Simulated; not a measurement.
# free-standing triangular Co monolayer, spacing 2.5 A: parallel and opposed starts

Aim: find out whether free-standing triangular Co monolayer, spacing 2.5 A carries moments, and which collinear order costs least.

Program: an electronic-structure code. Level of theory: PBE; plane-wave spin-polarised DFT, collinear, PAW, self-consistent single point; PAW set soft_1. Results are calculated unless marked as measured.

## Step 1: The starting structure

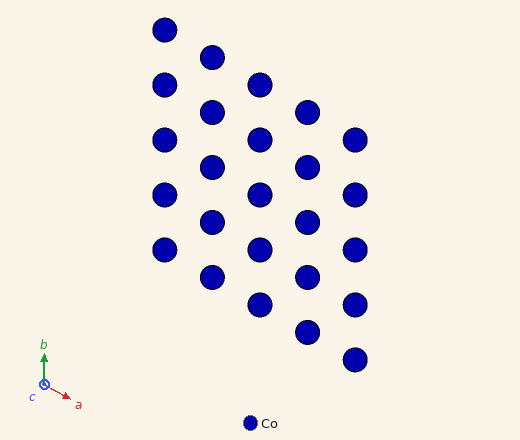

The starting structure, seen from above (cobalt blue). 4×4×1 cells are drawn. Some periodic images of atoms are drawn too.

The cell holds 1 atom: 1 Co. Cell: a = 2.500 Å, b = 2.500 Å, c = 14.000 Å, α = 90.0°, β = 90.0°, γ = 120.0°. model lattice. Vacuum lies along c.

## Step 2: Run 1 (ferro +)

A self-consistent run from these starting moments shows which magnetic state they lead to.

All moments start parallel, the simplest order.

Contents of input.yaml:

```yaml
crystal:
  lattice:
    - [2.5, 0.0, 0.0]
    - [-1.25, 2.165064, 0.0]
    - [0.0, 0.0, 14.0]
  atoms:
    - { symbol: Co, position: [0.0, 0.0, 0.5], spin: 2.0 }
magnetization:
  spin_polarized: true
kpoints:
  mp_grid: { grid: [20, 20, 1] }
hamiltonian:
  xc: pbe
  pseudopotentials: { kind: paw, paw: { folder: soft_1 } }
scf:
  occupations: { method: fermi_dirac, width: 0.1 }
  lower_state_search: "off"
checkpoint:
  write: ground.run
  compress: false
  write_wavefunctions: false
  write_every: 100000
```

Command:

```
dft run input.yaml --threads 4 --pin off --max-ram 8192MiB --backend cpu --events-out ev --progress --plain --runs-dir out
```

Numbers of over 12 decimals in the logs are rounded to 6 here.

What it wrote:

```text
Engine: dft, x86_64-unknown-linux-gnu
Pseudopotentials: kind: paw
Pseudopotential: Co, paw, valence charge 17, recommended cutoff 420 eV (normal), soft_1/Co.paw
Functional definition: PBE
  parameter kappa = 0.804
  parameter beta = 0.066725
  exchange = pbe_x(kappa = kappa, mu = beta*pi^2/3)
  correlation = pbe_c(beta = beta)
Crystal: 1 atoms, lattice volume = 75.777 Å³
Basis set: ecut = 420 eV, 1445 PW (Γ)
Bands: 14, of which v1, the nominal top of the filled ones, is band 9 counted from 1 (8 counted from 0)
Symmetry: 24 space group operations
Space group: P6/mmm (ITA 191), of the structure as read, at distance tolerance 4.2e-5 Å
Magnetic group: BNS 191.233 (UNI 1463), of the structure as read, at distance tolerance 4.2e-5 Å
k-points: 44 of 400
Non-local potential: Co, projectors of the file, l = 0: 3, l = 1: 2, l = 2: 3, l = 3: 1
PAW form: soft (Blöchl's): semilocal exchange-correlation on the pseudo side does not see the compensation charge
PAW one-centre angular grid: Co, 590 points (default); XC on 64 Gauss nodes
Initial density: superposition of atomic densities (neutral atoms: chi_scale 0, normalization atom)
Starting moments: Σ|m| = 2 μB on 1 of 1 site
Initial wavefunctions: pseudopotential atomic-orbital guess
Functional: x = pbe(κ = 0.804, μ = 0.219515), c = pbe(β = 0.066725)
SCF iter   1: F=—  HF=-5124.943365 eV  |F-HF|=—  |Δ(HF+E_count)|=         —  Δρ=3.05e-2 (↑3.05e-2 ↓2.68e-2)  dr2=2.11e0  dr2_m=7.09e-2  M=1.856 μB ∫|m|=1.872 μB  β_m=1.00  ethr=3.10e-3  ⟨swp⟩=6.0  Hψ=7056  notcnv=0
preconditioner: auto → LDOS  [metal: Δε(μ)=0.053 eV  Ē_g=9.521 eV  σ=0.100 eV  W_gap=0.13  n_scr=8 (ndim 8)  ℏωp=12.8 eV  f_vac=0.694  D(μ)=2.48/eV (n_scr^D=10)]
spin=Collinear: LDOS preconditioning applied to the charge; magnetization (m = ρ↑ − ρ↓) channel mixes plain (no charge-response kernel on spin).
SCF iter   2: F=—  HF=-5124.769717 eV  |F-HF|=—  |Δ(HF+E_count)|=   1.74e-1  Δρ=1.91e-2 (↑1.91e-2 ↓8.72e-3)  dr2=7.88e-1  dr2_m=2.73e-2  M=1.862 μB ∫|m|=1.949 μB  β_m=1.00  ethr=3.10e-3  ⟨swp⟩=2.2  Hψ=2376  notcnv=0  defer=22
SCF iter   3: F=—  HF=-5124.596264 eV  |F-HF|=—  |Δ(HF+E_count)|=   1.73e-1  Δρ=6.12e-3 (↑6.12e-3 ↓5.38e-3)  dr2=9.62e-2  dr2_m=7.99e-3  M=1.860 μB ∫|m|=1.988 μB  β_m=1.00  ethr=3.10e-3  ⟨swp⟩=3.0  Hψ=2083  notcnv=0  defer=22
SCF iter   4: F=—  HF=-5124.595913 eV  |F-HF|=—  |Δ(HF+E_count)|=   3.52e-4  Δρ=3.85e-3 (↑3.85e-3 ↓3.74e-3)  dr2=2.33e-2  dr2_m=1.78e-3  M=1.860 μB ∫|m|=2.013 μB  β_m=1.00  ethr=5.66e-4  ⟨swp⟩=2.2  Hψ=2091  notcnv=0  defer=22
SCF iter   5: F=—  HF=-5124.618466 eV  |F-HF|=—  |Δ(HF+E_count)|=   2.26e-2  Δρ=2.38e-3 (↑1.78e-3 ↓2.38e-3)  dr2=7.70e-4  dr2_m=2.37e-3  M=1.873 μB ∫|m|=2.046 μB  β_m=1.00  ethr=1.37e-4  ⟨swp⟩=2.4  Hψ=2078  notcnv=0  defer=22
SCF iter   6: F=—  HF=-5124.624013 eV  |F-HF|=—  |Δ(HF+E_count)|=   5.55e-3  Δρ=1.31e-3 (↑7.28e-4 ↓1.31e-3)  dr2=8.01e-4  dr2_m=2.36e-4  M=1.875 μB ∫|m|=2.058 μB  β_m=1.00  ethr=4.53e-6  ⟨swp⟩=2.2  Hψ=2113  notcnv=0  defer=19
SCF iter   7: F=—  HF=-5124.629602 eV  |F-HF|=—  |Δ(HF+E_count)|=   5.59e-3  Δρ=4.20e-4 (↑4.20e-4 ↓3.78e-4)  dr2=2.72e-4  dr2_m=3.47e-5  M=1.873 μB ∫|m|=2.059 μB  β_m=0.30  ethr=4.53e-6  ⟨swp⟩=2.0  Hψ=2244  notcnv=0  defer=19
Mixer restart at iter 7: flushing history
spin-set hold released at iteration 7 (site moments contracting): the magnetisation degrees of freedom join the quasi-Newton model from the next iteration; the mixer history was flushed
SCF iter   8: F=—  HF=-5124.632686 eV  |F-HF|=—  |Δ(HF+E_count)|=   3.08e-3  Δρ=4.02e-4 (↑3.56e-4 ↓4.02e-4)  dr2=4.68e-5  dr2_m=8.63e-5  M=1.875 μB ∫|m|=2.064 μB  β_m=0.65  ethr=1.60e-6  ⟨swp⟩=2.0  Hψ=1586  notcnv=0  defer=19
SCF iter   9: F=—  HF=-5124.636192 eV  |F-HF|=—  |Δ(HF+E_count)|=   3.51e-3  Δρ=7.67e-4 (↑7.67e-4 ↓3.47e-4)  dr2=3.76e-4  dr2_m=7.77e-5  M=1.878 μB ∫|m|=2.074 μB  β_m=0.65  ethr=2.76e-7  ⟨swp⟩=2.5  Hψ=2447  notcnv=0  defer=20
SCF iter  10: F=—  HF=-5124.636214 eV  |F-HF|=—  |Δ(HF+E_count)|=   2.20e-5  Δρ=5.97e-4 (↑6.11e-5 ↓5.97e-4)  dr2=1.41e-4  dr2_m=7.24e-5  M=1.881 μB ∫|m|=2.079 μB  β_m=0.82  ethr=2.76e-7  ⟨swp⟩=2.1  Hψ=2411  notcnv=0  defer=20
SCF iter  11: F=—  HF=-5124.636244 eV  |F-HF|=—  |Δ(HF+E_count)|=   2.97e-5  Δρ=2.69e-4 (↑5.15e-5 ↓2.69e-4)  dr2=2.22e-5  dr2_m=1.66e-5  M=1.880 μB ∫|m|=2.080 μB  β_m=0.84  ethr=2.76e-7  ⟨swp⟩=2.2  Hψ=1661  notcnv=0  defer=20
SCF iter  12: F=—  HF=-5124.636257 eV  |F-HF|=—  |Δ(HF+E_count)|=   1.33e-5  Δρ=7.17e-5 (↑1.23e-5 ↓7.17e-5)  dr2=1.93e-6  dr2_m=7.96e-7  M=1.880 μB ∫|m|=2.080 μB  β_m=0.92  ethr=1.31e-7  ⟨swp⟩=2.0  Hψ=1534  notcnv=0  defer=20
SCF iter  13: F=—  HF=-5124.636260 eV  |F-HF|=—  |Δ(HF+E_count)|=   2.74e-6  Δρ=2.79e-5 (↑3.18e-6 ↓2.79e-5)  dr2=2.21e-7  dr2_m=1.33e-7  M=1.880 μB ∫|m|=2.080 μB  β_m=0.96  ethr=1.13e-8  ⟨swp⟩=2.4  Hψ=1982  notcnv=0  defer=20
iter 14 met the thresholds in force, and the SCF goes on: an eigenvalue changes by 4.94 meV, over its tolerance of 0.50 meV (output.eigenvalues, Limitations)
SCF iter  14: F=-5124.636260 eV  HF=-5124.636260 eV  |F-HF|=2.47e-9  |Δ(HF+E_count)|=   5.34e-7  Δρ=6.70e-6 (↑1.62e-6 ↓6.70e-6)  dr2=3.01e-8  dr2_m=4.86e-9  M=1.880 μB ∫|m|=2.080 μB  β_m=0.94  ethr=5.88e-10  ⟨swp⟩=3.0  Hψ=2941  notcnv=0
iter 15 met the thresholds in force, and the SCF goes on: an eigenvalue changes by 0.72 meV, over its tolerance of 0.50 meV (output.eigenvalues, Limitations)
SCF iter  15: F=-5124.636260 eV  HF=-5124.636260 eV  |F-HF|=3.03e-10  |Δ(HF+E_count)|=   2.82e-8  Δρ=5.60e-7 (↑3.52e-7 ↓5.60e-7)  dr2=5.19e-10  dr2_m=1.62e-11  M=1.880 μB ∫|m|=2.080 μB  β_m=1.00  ethr=1.77e-10  ⟨swp⟩=1.0  Hψ=3311  notcnv=0
Mixer restart at iter 15: flushing history
SCF iter  16: F=-5124.636260 eV  HF=-5124.636260 eV  |F-HF|=1.18e-8  |Δ(HF+E_count)|=   2.63e-9  Δρ=3.04e-6 (↑1.92e-6 ↓3.04e-6)  dr2=1.26e-8  dr2_m=2.43e-10  M=1.880 μB ∫|m|=2.080 μB  ethr=3.05e-12  ⟨swp⟩=1.1  Hψ=3813  notcnv=0
SCF 1 converged in 16 iterations: F = -5124.636260 eV  dr2 = 1.26e-8
  greatest PAW one-centre occupation: 1.001 electrons in one spin orbital (limit 2), on the Co atom at site 0 (counted from 0), in its partial waves of l = 1
SCF converged after 16 iterations
an eigenvalue changed by more than its tolerance at an iteration that met the thresholds in force, so the SCF went on 2 times, its first undamped step at iteration 15: the last check found none over its tolerance
Magnetization: 1.8796 μB (9.4398 up, 7.5602 down)
Absolute magnetization: 2.0809 μB (∫|ρ↑−ρ↓|, with the PAW one-centre terms)
Spin contamination: 0.0544 ħ² per cell (⟨S²⟩ above its minimum at these occupations)
Per-site moments (μB) at R_I (Å): [(1.954735, 1.031250)]
Free energy (F): -5124.636260 eV
Harris-Foulkes:  -5124.636260 eV  (|F-HF|=1.18e-8)
Internal energy: -5124.564982 eV  (E = F + TS)
E sigma→0 (E₀):  -5124.600621 eV
Entropy (-TS):   -0.071279 eV (-71.279 meV/atom)
Fermi energy:    -1.442358 eV
--- Per-component energies (eV) ---
  E_band       = -581.269418
  E_kinetic    = 287.506779
  E_local      = -11996.733284  (includes V_loc(G=0)·N_el)
  E_nonlocal   = 436.345199
  E_hartree    = 5681.110386
  E_xc         = -89.090716
  E_vxc        = -114.372675  (∫ρ·V_xc dr)
  E_paw        = -1572.803662  (= ΣΔE_a)
  E_vpaw       = -556.247795  (= ΣTr[D̂ρ^β])
  E_aug_tail   = -0.000008  (compensation charges beyond the density's cutoff)
  E_ewald      = 2129.100324
  E_smearing   = -0.071279  (= −TS)
  E_closure    = 0.000000  (closes the sum)
  Σ components = -5124.636260   (vs F -5124.636260, Δ=0.00e0)
```

The job ended after 2 s (4 threads of Intel Xeon 6975P-C (Granite Rapids), shared host; peak memory 0.4 GiB; 4.6 s of CPU time).

Site moment by atom:

| atom | site moment (μB) |
| --- | --- |
| Co1 | 1.95 |

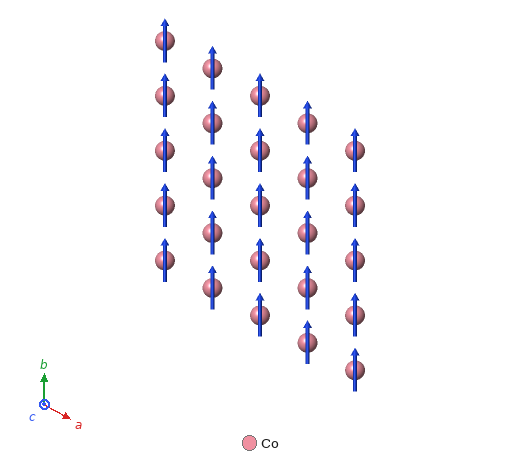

Site moment as arrows, the longest 1.95 μB. Up and down stand for the sign. Arrows give size and sign along the axis of quantisation, drawn up and down the page. 4×4×1 cells are drawn. Some periodic images of atoms are drawn too.

The run ends ferromagnetic, with moments up to 1.95 μB.

## Step 3: Run 2 (antiferro q=(0,1/2,0) +−)

Wavevectors q are in fractions of the reciprocal vectors of the first cell as typed.

Now an order with opposed moments, at the same cutoff and smearing.

This order needs a doubled cell of 2 atoms.

input.yaml, the sections that differ from step 2:

```yaml
crystal:
  lattice:
    - [2.5, 0.0, 0.0]
    - [-2.5, 4.330128, 0.0]
    - [0.0, 0.0, 14.0]
  atoms:
    - { symbol: Co, position: [0.0, 0.0, 0.5], spin: 2.0 }
    - { symbol: Co, position: [0.0, 0.5, 0.5], spin: -2.0 }
kpoints:
  mp_grid: { grid: [20, 10, 1] }
# magnetization, hamiltonian, scf, checkpoint: as in step 2
```

What it wrote:

```text
[...]
Crystal: 2 atoms, lattice volume = 151.554 Å³
Basis set: ecut = 420 eV, 2929 PW (Γ)
Bands: 23, of which v1, the nominal top of the filled ones, is band 17 counted from 1 (16 counted from 0)
Symmetry: 8 space group operations
[...]
k-points: 61 of 200
[...]
Starting moments: Σ|m| = 4 μB on 2 of 2 sites
Starting magnetic order: antiferromagnet; a translation exchanges its spin sublattices: spin-degenerate at every k-point
[...]
SCF iter   1: F=—  HF=-10249.446033 eV  |F-HF|=—  |Δ(HF+E_count)|=         —  Δρ=3.09e-2 (↑3.09e-2 ↓3.09e-2)  dr2=4.71e0  dr2_m=1.81e-1  M=0.000 μB ∫|m|=3.547 μB  β_m=0.30  ethr=3.10e-3  ⟨swp⟩=7.3  Hψ=7191  notcnv=0
[...]
SCF iter  19: F=-10248.831420 eV  HF=-10248.831420 eV  |F-HF|=1.05e-8  |Δ(HF+E_count)|=   3.68e-8  Δρ=3.00e-6 (↑3.00e-6 ↓3.00e-6)  dr2=1.50e-8  dr2_m=5.20e-9  M=0.000 μB ∫|m|=3.691 μB  ethr=2.90e-10  ⟨swp⟩=2.4  Hψ=2858  notcnv=0
SCF 1 converged in 19 iterations: F = -10248.831420 eV  dr2 = 1.50e-8
[...]
SCF converged after 19 iterations
Magnetization: 0.0000 μB (17.0000 up, 17.0000 down)
Absolute magnetization: 3.6913 μB (∫|ρ↑−ρ↓|, with the PAW one-centre terms)
[...]
Per-site moments (μB) at R_I (Å): [(1.726138, 1.03125), (-1.726138, 1.03125)]
Free energy (F): -10248.831420 eV
[...]
Internal energy: -10248.677768 eV  (E = F + TS)
E sigma→0 (E₀):  -10248.754594 eV
Entropy (-TS):   -0.153651 eV (-76.826 meV/atom)
Fermi energy:    -1.168456 eV
[...]
```

Wall time 3.4 s (4 threads); peak memory 0.62 GiB.

Site moment by atom:

| atom | site moment (μB) |
| --- | --- |
| Co1 | 1.73 |
| Co2 | -1.73 |

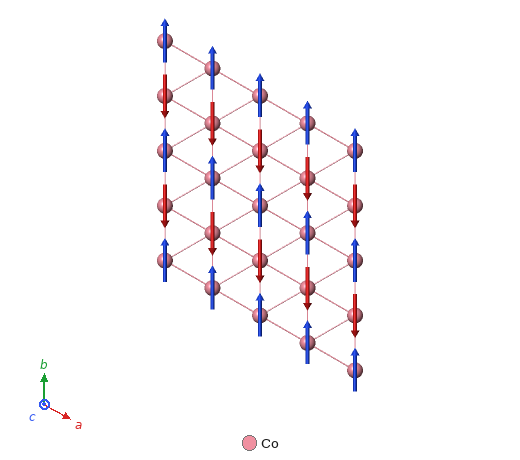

Site moment as arrows, the longest 1.73 μB. Up and down stand for the sign. Arrows give size and sign along the axis of quantisation, drawn up and down the page. The two directions have two colours. 4×2×1 cells are drawn. Some periodic images of atoms are drawn too.

The run ends antiferromagnetic, with moments up to 1.73 μB, 221 meV an atom above the first run in free energy.

## Step 4: The states side by side

Lowest of the starts tried; no proof of the ground state. Ranking, by row:

| typed order | final state | order kept | energy over the lowest (meV an atom) | energy (meV a magnetic atom) | largest moment (μB) | net moment (μB a cell) | atoms |
| --- | --- | --- | --- | --- | --- | --- | --- |
| ferro + | ferromagnetic | yes | 0 | 0 | 1.955 | 1.88 | 1 |
| antiferro q=(0,1/2,0) +- | antiferromagnetic | yes | 220.6 | 220.6 | 1.726 | 0 | 2 |

## Step 5: Outcome

```yaml
lowest_state_found: ferromagnetic (typed ferro +)
largest_site_moment_in_that_state: 1.95 μB
net_moment_a_cell_in_that_state: 1.88 μB
next_state: antiferromagnetic, 221 meV a magnetic atom higher
```

In words: Of the runs that finished, the ferromagnetic state from the start «ferro +» lies lowest, with moments up to 1.95 μB, 221 meV a magnetic atom below the next, an antiferromagnetic state. The moment on Co1 and its copies runs from 1.73 to 1.95 μB over the orders, a modest change.

**Limits.** Only free energies at a smearing of 0.1 eV are compared; with states at the Fermi level the differences shift at zero width. Only 2 distinct collinear end states were compared; further patterns, canted and longer-period orders are not in the ranking. The program's own search for lower states was off in the run that this rests on.

[Logs and program files are shortened in this print: banners, set-up blocks, solver, clock and traceback lines can be left out without a mark of their own.]

[Logs are printed without paths, hosts, clocks, repeated set-up lines and the standing remarks that a program may print on its own settings, such as how far it seeks lower states.]

[Hosts, paths, dates, database ids (printed as entryN), source tags and the programs' standing remarks are cut or masked in the printed files.]

[Where a cell is said to come from a database of computed structures, the database is the Materials Project.]
